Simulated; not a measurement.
# HfN: one candidate of a structure search, part 2 of 2

The task: take a trial cell of HfN to zero force and stress.

DFT PBE, scalar-relativistic, plane waves, PAW. Earlier steps stand in the parts before.

**4. Relaxation on the finer mesh**

The end of the coarse run is made exact in the group found at a tolerance of 0.06 Å and reduced to its primitive cell.

File input.yaml:

```yaml
crystal:
  lattice:
    - [3.4257791735, 0.0, 0.0]
    - [-1.7128895868, 2.966811792, 0.0]
    - [0.0, 0.0, 3.9656087382]
  atoms:
    - { symbol: Hf, position: [0.0, 0.0, 0.5] }
    - { symbol: "N", position: [0.0, 0.0, 0.0] }
basis:
  ecutwfc: 420
kpoints:
  mp_grid: { grid: [18, 18, 14] }
hamiltonian:
  xc: pbe
scf:
  occupations: { method: gaussian, width: 0.1 }
output:
  forces: true
  stress: true
  eigenvalues: true
  write_density: true
  write_potential: true
  elf: true
  volumetric_format: npy
relax:
  adjacent_minimum: "off"
  f_tol: 0.01
  max_steps: 80
  cell: { stress_tol: 0.05 }
```

Started as:

```console
$ dft run input.yaml --threads 1 --pin off --max-ram 2048MiB --backend cpu --events-out ev --progress --plain --runs-dir out
```

Log, shortened:

```text
Warning: RAYON_NUM_THREADS=1 ignored (pool sized by the plan → 1); use --threads N
[...]
Pseudopotentials: kind: paw
Pseudopotential: Hf, paw, valence charge 26, recommended cutoff 420 eV (normal), Hf.paw
Pseudopotential: N, paw, valence charge 5, recommended cutoff 420 eV (normal), N.paw
Functional definition: PBE
[...]
Crystal: 2 atoms, lattice volume = 40.305 Å³
Basis set: ecut = 420 eV, 793 PW (Γ), exchange–correlation on 48×48×54 points (8 copies of the dense FFT grid, shifted against one another)
Bands: 20, of which v1, the nominal top of the filled ones, is band 16 counted from 1 (15 counted from 0)
Symmetry: 24 space group operations
Space group: P6/mmm (ITA 191), of the structure as read, at distance tolerance 3.4e-5 Å
k-points: 296 of 4536
[...]
SCF iter   1: F=—  HF=-16104.139756 eV  |F-HF|=—  |Δ(HF+E_count)|=         —  Δρ=1.58e-2  dr2=1.90e-1  ethr=1.77e-3  ⟨swp⟩=4.1  Hψ=22686  notcnv=0
[...]
        0.000354       0.000000       0.000000
       -0.000000       0.000354       0.000000
        0.000000       0.000000      -0.000114
  P = ⅓ Tr σ = 0.0002 GPa (0.002 kbar)
--- Band table (eV; the first three rows and the last of 296) ---
  k-point 0: bands = ["-51.0420", "-19.7262", "-19.7262", "-19.5925", "-2.8295", "-1.1522", "-1.1109", "-0.9743", "-0.9743", "-0.9115", "-0.8786", "-0.8786", "7.1234", "10.5376", "10.9377", "10.9377", "12.4249", "12.4249", "14.8079", "14.8079"]
[...]
--- Relaxed structure (5 steps of the walk, 4 accepted, 2 SCFs on fresh bases) ---
  F+E_penalty+E_count = -16104.11878398 eV   max|allowed force component| = 7.806e-32 eV/Å   (the final SCF, on the basis selected at the relaxed cell)
  cell:  # Å, volume = 40.5229 Å³
    - [3.433205904986914, 2.8930062097592644e-11, 0.0]
    - [-1.7166029525185111, 2.973243530126946, 0.0]
    - [0.0, 0.0, 3.969816870146525]
  atoms:
    - { symbol: Hf, position: [1.0318081917783167e-41, 2.0636180346203468e-41, 0.4999999999999999] }
    - { symbol: N, position: [-1.0318081917783164e-41, -2.0636180346203463e-41, 0.0] }
```

Wall time 50 s (1 thread of Intel Xeon 6975P-C (Granite Rapids), shared host); peak memory 0.56 GiB.

The steps of the relaxation:

```
step  energy from step 1 (eV/cell)  largest force component (eV/Å)  pressure (GPa)  volume (Å³)
   1                        0.0000                          0.0000            0.38        40.31
   2                        0.0007                          0.0000           -0.24        40.75
   3                        0.0001                          0.0000            0.03        40.52
   4                        0.0001                          0.0000            0.01        40.52
   5                       -0.0002                          0.0000            0.02        40.52
   6                       -0.0002                          0.0000            0.00        40.52
   7                       -0.0002                          0.0000            0.00        40.52
```

Step 1 is the start. Steps 5, 7 each repeat the geometry before them on a plane-wave basis chosen anew, so the energy can jump there without any move. Step 2 was tried and not accepted.

|  | before | after | change |
| --- | --- | --- | --- |
| a (Å) | 3.426 | 3.433 | +0.2 % |
| b (Å) | 3.426 | 3.433 | +0.2 % |
| c (Å) | 3.966 | 3.970 | +0.1 % |
| volume (Å³/atom) | 20.15 | 20.26 | +0.5 % |
| shortest distance (Å) | 1.983 | 1.985 | +0.1 % |
| space group (0.01 Å) | P6/mmm | P6/mmm | same |

The run keeps the 24 symmetry operations of the start, so it could not have lowered the symmetry.

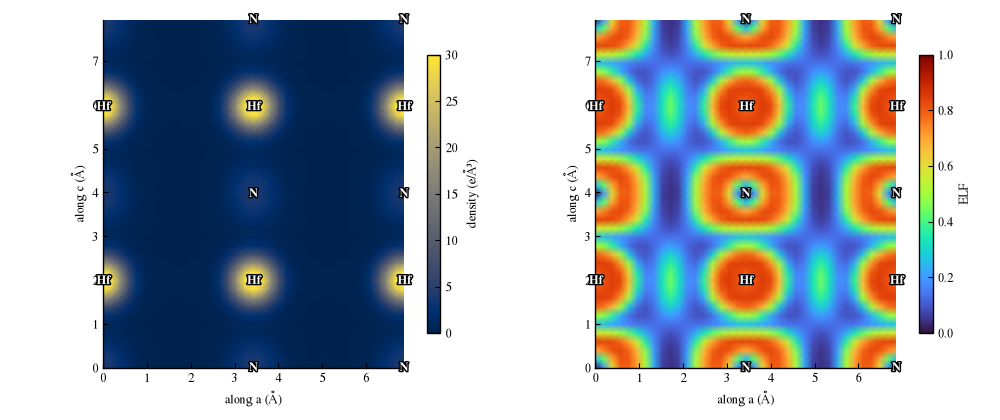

Density (left) and ELF (right) in a lattice plane of the grid's cell (edges 3.43 and 3.97 Å, at 0.000 of the third edge), which holds Hf and N. Only atoms in the plane are labelled; the density scale stops at 30.02 e/Å³. Both are smooth fields of the valence electrons: close to the nuclei they are not physical.

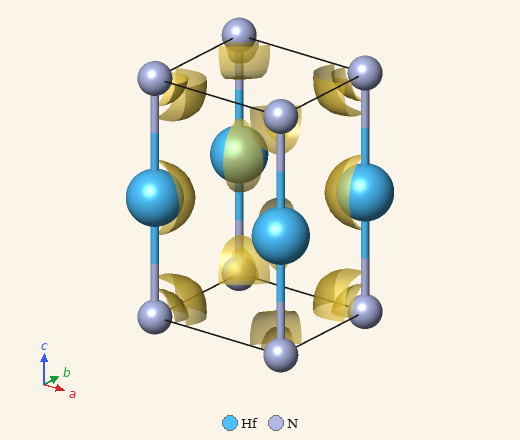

Surface of ELF = 0.77, drawn in one cell.

The highest ELF values outside the cores: 0.83 in the shell around N, 0.6 Å from N; 0.83 beside N, off the lines to its neighbours, 0.7 Å from N; 0.65 between the atoms, 2.0 Å from Hf.

**5. Outcome**

This closing draws on all 2 parts. Changes of volume or cell count from the first structure of part 1.

| quantity | value |
| --- | --- |
| symmetry at the end (tolerance 0.05 Å) | space group P6/mmm (No. 191) |
| conventional cell | a = 3.433 Å, b = 3.433 Å, c = 3.970 Å, α = 90.00°, β = 90.00°, γ = 120.00° |
| volume | 20.26 Å³/atom |
| energy over the elements (uncorrected; H, N, O, F and Cl as molecules) | +0.63 eV/atom |
| gap on the mesh | none (metal) |

In words: The space group P6/mmm (No. 191) is kept, and the volume per atom grows by 35.5 % from the first guess. With a positive formation energy it can't be a ground state. No finished test with a distortion of lower symmetry is shown, so the end may be a saddle point. Spin-orbit coupling is left out for Hf. Spin polarisation is off in the runs that give these values; a magnetic solution could lie lower.
